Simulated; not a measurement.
Single-point calculation of NbAg4

System: NbAg4 (10 atoms in the cell).
Method: DFT PBE, scalar-relativistic, plane waves, PAW.

The structure was made by a generator, so it may or may not be a known phase. The run did not end well. Figures and captions count atoms from 1; the log counts them from 0 in places.

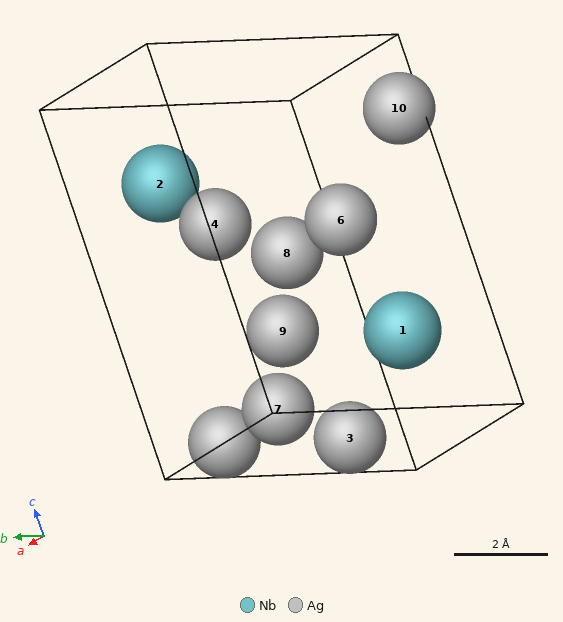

Figure 1. The structure (spheres-only view of the cell of the calculation, seen at an oblique angle; atoms are numbered from 1 in the order of the input).

### Input file
```yaml
crystal:
  lattice:
    - [0.0, -3.8489131275, -3.8489131275]
    - [-3.8489131275, 0.0, -3.8489131275]
    - [3.8489131275, 3.8489131275, -7.697826255]
  atoms:
    - { symbol: Nb, position: [0.25, 0.25, 0.25], spin: 2.36 }
    - { symbol: Nb, position: [0.75, 0.75, 0.75], spin: 2.36 }
    - { symbol: Ag, position: [0.8125235126, 0.3124608123, 0.0624921625] }
    - { symbol: Ag, position: [0.3125235126, 0.8124608123, 0.5624921625] }
    - { symbol: Ag, position: [0.8125235126, 0.8125235126, 0.0624921625] }
    - { symbol: Ag, position: [0.3125235126, 0.3125235126, 0.5624921625] }
    - { symbol: Ag, position: [0.3124608123, 0.8125235126, 0.0624921625] }
    - { symbol: Ag, position: [0.8124608123, 0.3125235126, 0.5624921625] }
    - { symbol: Ag, position: [0.5624921625, 0.5624921625, 0.3125235126] }
    - { symbol: Ag, position: [0.0624921625, 0.0624921625, 0.8125235126] }
basis:
  ecutwfc: 420
kpoints:
  mp_grid: { grid: [6, 6, 6] }
hamiltonian:
  xc: pbe
scf:
  occupations: { method: gaussian, width: 0.2 }
  lower_state_search: "off"
output:
  forces: true
  stress: true
  eigenvalues: true
  populations: true
magnetization:
  spin_polarized: true
```

Launched with:
```bash
dft run input.yaml --threads 1 --pin off --max-ram 2560MiB --backend cpu --events-out ev --progress --plain --runs-dir out
```

### The program's output
```
Engine: dft, aarch64-unknown-linux-gnu
Pseudopotentials: kind: paw
Pseudopotential: Nb, paw, valence charge 13, recommended cutoff 420 eV (normal), Nb.paw
Pseudopotential: Ag, paw, valence charge 19, recommended cutoff 420 eV (normal), Ag.paw
Functional definition: PBE
  parameter kappa = 0.804
  parameter beta = 0.06672455060314922
  exchange = pbe_x(kappa = kappa, mu = beta*pi^2/3)
  correlation = pbe_c(beta = beta)
Crystal: 10 atoms, lattice volume = 228.073 Å³
Basis set: ecut = 420 eV, 4481 PW (Γ), exchange–correlation on 80×80×128 points (8 copies of the dense FFT grid, shifted against one another)
Bands: 110, of which v1, the nominal top of the filled ones, is band 89 counted from 1 (88 counted from 0)
Symmetry: 12 space group operations
Space group: F-43m (ITA 216), of the structure as read, at distance tolerance 6.1e-5 Å
Magnetic group: BNS 216.74 (UNI 1576), of the structure as read, at distance tolerance 6.1e-5 Å
k-points: 32 of 216 (time reversal used)
Non-local potential: Nb, projectors of the file, l = 0: 3, l = 1: 2, l = 2: 2, l = 3: 1
Non-local potential: Ag, projectors of the file, l = 0: 3, l = 1: 2, l = 2: 2, l = 3: 1
PAW form: soft (Blöchl's): semilocal exchange-correlation on the pseudo side does not see the compensation charge
PAW one-centre angular grid: Nb, 590 points (default); XC on 64 Gauss nodes
PAW one-centre angular grid: Ag, 590 points (default); XC on 64 Gauss nodes
Initial density: superposition of atomic densities (chi_scale 0.1, normalization cell)
Starting moments: Σ|m| = 4.72 μB on 2 of 10 sites
Initial wavefunctions: pseudopotential atomic-orbital guess
Functional: x = pbe(κ = 0.804, μ = 0.2195149727645171), c = pbe(β = 0.06672455060314922)
SCF iter   1: F=—  HF=-69824.056147 eV  |F-HF|=—  |Δ(HF+E_count)|=         —  Δρ=5.41e-2 (↑5.41e-2 ↓3.67e-2)  dr2=1.49e1  dr2_m=1.89e0  M=3.384 μB ∫|m|=3.398 μB  β_m=0.30  ethr=3.10e-3  ⟨swp⟩=5.1  Hψ=20903  notcnv=0  defer=30
preconditioner: auto → Kerker (q_TF=auto, 2.618 Å⁻¹)  [metal: Δε(μ)=0.016 eV  Ē_g=7.703 eV  σ=0.200 eV  W_gap=0.04  n_scr=60 (ndim 8)  ℏωp=24.3 eV  f_vac=0.102  D(μ)=11.51/eV (n_scr^D=110)]
spin=Collinear: Kerker preconditioning applied to the charge; magnetization (m = ρ↑ − ρ↓) channel mixes plain (no charge-response kernel on spin).
SCF iter   2: F=—  HF=-69822.005874 eV  |F-HF|=—  |Δ(HF+E_count)|=    2.05e0  Δρ=3.11e-2 (↑3.11e-2 ↓2.35e-2)  dr2=5.17e0  dr2_m=7.17e-1  M=3.919 μB ∫|m|=3.950 μB  β_m=0.30  ethr=3.10e-3  ⟨swp⟩=3.0  Hψ=12066  notcnv=0  defer=642
SCF iter   3: F=—  HF=-69820.976868 eV  |F-HF|=—  |Δ(HF+E_count)|=    1.03e0  Δρ=1.33e-2 (↑9.42e-3 ↓1.33e-2)  dr2=2.52e-1  dr2_m=1.84e-1  M=4.990 μB ∫|m|=5.053 μB  β_m=1.00  ethr=2.90e-3  ⟨swp⟩=2.0  Hψ=10238  notcnv=0  defer=642
SCF iter   4: F=—  HF=-69821.224809 eV  |F-HF|=—  |Δ(HF+E_count)|=   2.48e-1  Δρ=6.33e-3 (↑6.33e-3 ↓5.39e-3)  dr2=1.52e-1  dr2_m=2.92e-2  M=5.676 μB ∫|m|=5.775 μB  β_m=1.00  ethr=1.41e-4  ⟨swp⟩=2.0  Hψ=12980  notcnv=0  defer=630
SCF iter   5: F=—  HF=-69821.278056 eV  |F-HF|=—  |Δ(HF+E_count)|=   5.32e-2  Δρ=2.42e-3 (↑2.42e-3 ↓1.90e-3)  dr2=8.62e-2  dr2_m=1.28e-3  M=5.785 μB ∫|m|=5.898 μB  β_m=1.00  ethr=8.56e-5  ⟨swp⟩=2.5  Hψ=12069  notcnv=0  defer=630
SCF iter   6: F=—  HF=-69821.272669 eV  |F-HF|=—  |Δ(HF+E_count)|=   5.39e-3  Δρ=1.79e-3 (↑7.69e-4 ↓1.79e-3)  dr2=1.69e-2  dr2_m=1.90e-3  M=5.936 μB ∫|m|=6.058 μB  β_m=1.00  ethr=4.84e-5  ⟨swp⟩=1.5  Hψ=7470  notcnv=0  defer=624
SCF iter   7: F=—  HF=-69821.275900 eV  |F-HF|=—  |Δ(HF+E_count)|=   3.23e-3  Δρ=2.18e-3 (↑2.18e-3 ↓7.01e-4)  dr2=1.66e-2  dr2_m=3.72e-3  M=6.110 μB ∫|m|=6.242 μB  β_m=1.00  ethr=9.49e-6  ⟨swp⟩=2.0  Hψ=10262  notcnv=0  defer=626
SCF iter   8: F=—  HF=-69821.275630 eV  |F-HF|=—  |Δ(HF+E_count)|=   2.69e-4  Δρ=1.11e-3 (↑1.11e-3 ↓4.37e-4)  dr2=1.15e-2  dr2_m=3.64e-4  M=6.156 μB ∫|m|=6.295 μB  β_m=1.00  ethr=9.33e-6  ⟨swp⟩=1.5  Hψ=7293  notcnv=0  defer=626
SCF iter   9: F=—  HF=-69821.274608 eV  |F-HF|=—  |Δ(HF+E_count)|=   1.02e-3  Δρ=4.69e-4 (↑4.69e-4 ↓2.26e-4)  dr2=4.31e-4  dr2_m=2.20e-4  M=6.120 μB ∫|m|=6.259 μB  β_m=0.30  ethr=6.48e-6  ⟨swp⟩=2.0  Hψ=9155  notcnv=0  defer=626
Mixer restart at iter 9: flushing history
spin-set hold released at iteration 9 (site moments contracting): the magnetisation degrees of freedom join the quasi-Newton model from the next iteration; the mixer history was flushed
SCF iter  10: F=—  HF=-69821.274862 eV  |F-HF|=—  |Δ(HF+E_count)|=   2.54e-4  Δρ=2.77e-4 (↑2.77e-4 ↓1.66e-4)  dr2=1.40e-4  dr2_m=8.15e-5  M=6.124 μB ∫|m|=6.263 μB  β_m=0.59  ethr=2.42e-7  ⟨swp⟩=1.9  Hψ=6788  notcnv=0  defer=626
SCF iter  11: F=—  HF=-69821.275138 eV  |F-HF|=—  |Δ(HF+E_count)|=   2.77e-4  Δρ=5.45e-5 (↑5.45e-5 ↓3.89e-5)  dr2=2.29e-5  dr2_m=2.00e-6  M=6.127 μB ∫|m|=6.267 μB  β_m=0.63  ethr=7.85e-8  ⟨swp⟩=2.0  Hψ=10793  notcnv=0  defer=626
```

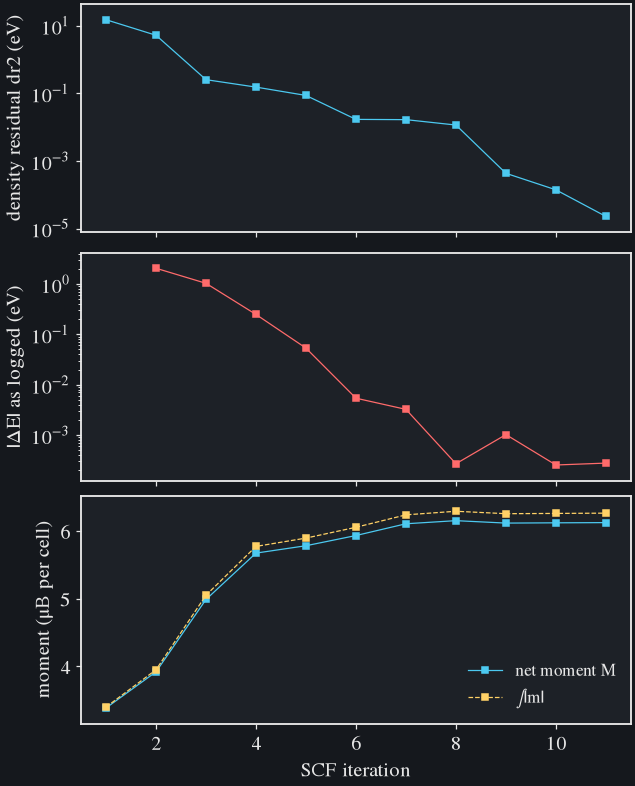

Figure 2. Convergence of the self-consistent field: density residual dr2, size of the energy change and magnetic moment against the SCF iteration. The run ended after 11 iterations. The net moment goes from 3.4 to 6.1 μB per cell.

```
Error: SIGTERM received: cancelled by the caller after 11 completed SCF iterations
```

### What the run reported

```tsv
quantity	value
outcome	stopped at the time limit
space group (tolerance 0.01 Å)	F-43m (216)
hardware	1 thread of Arm Neoverse V2, 24 GiB of memory available, shared host
wall time	1.8 min
peak memory	1.2 GiB
```

### What went wrong

The run was cut off by its time limit, so the output is incomplete.
